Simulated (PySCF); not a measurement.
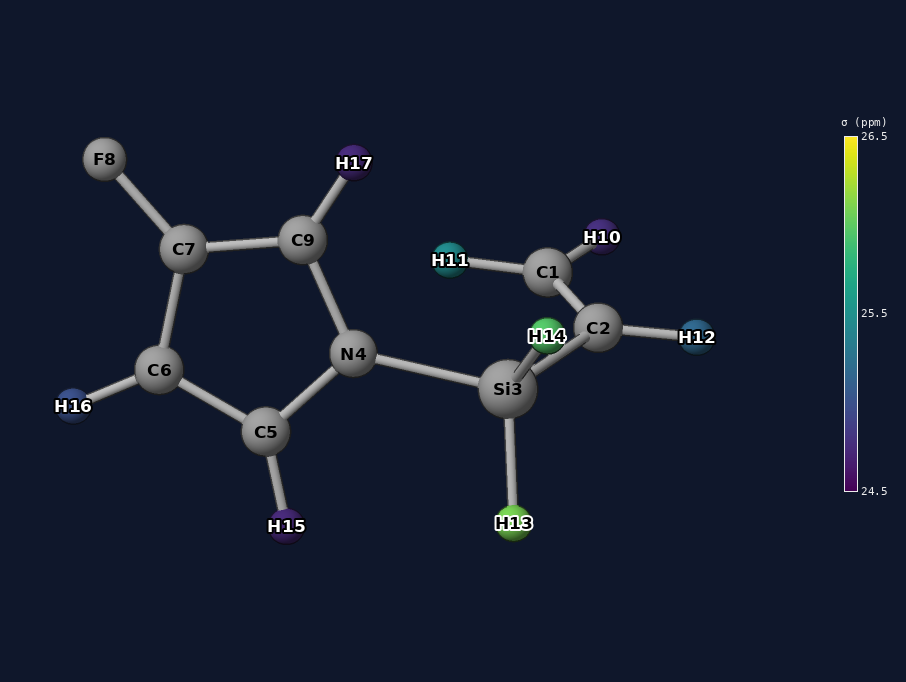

Atoms are coloured by their isotropic NMR shieldings (H only, the others grey). The computed structure is the end point of a PBE0-D3(BJ)/def2-SVP optimisation. No frequency run is at hand to confirm it as a minimum. Properties computed with GIAO PBE0/pcSseg-1 NMR shielding, non-relativistic, gas phase (PySCF 2.14.0).

List the isotropic NMR shieldings of the H atoms.

| atom | σ (ppm) |
| --- | --- |
| H10 | 24.78 |
| H11 | 25.45 |
| H12 | 25.17 |
| H13 | 26.09 |
| H14 | 25.96 |
| H15 | 24.73 |
| H16 | 25.00 |
| H17 | 24.75 |

The PBE0/pcSseg-1 NMR shielding run behind this (17 atoms in its input) needed 33 s of wall time on one thread of Arm Neoverse V2, with a peak memory of 1 GiB. The host was shared with other jobs, which can slow a run.
